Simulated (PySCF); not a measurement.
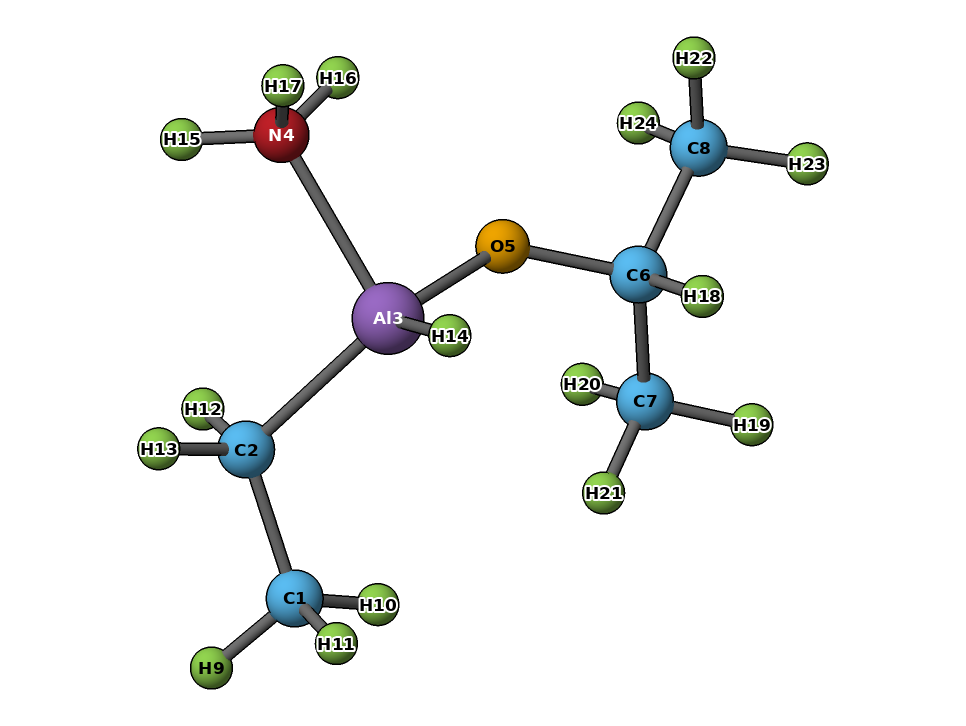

The questions are on isotropic NMR shieldings of the C atoms. Computed geometry: PBE0-D3(BJ)/def2-SVP optimisation. No frequency run is at hand to confirm it as a minimum. Level of theory: GIAO PBE0/pcSseg-1 NMR shielding, non-relativistic, IEF-PCM dichloromethane (PySCF 2.14.0).

Give the isotropic NMR shieldings of the C atoms atom by atom.

| atom | σ (ppm) |
| --- | --- |
| C1 | 174.6 |
| C2 | 180.4 |
| C6 | 119.9 |
| C7 | 153.6 |
| C8 | 155.6 |

The PBE0/pcSseg-1 NMR shielding run behind this (24 atoms in its input) took 45 s on one thread (processor not recorded).
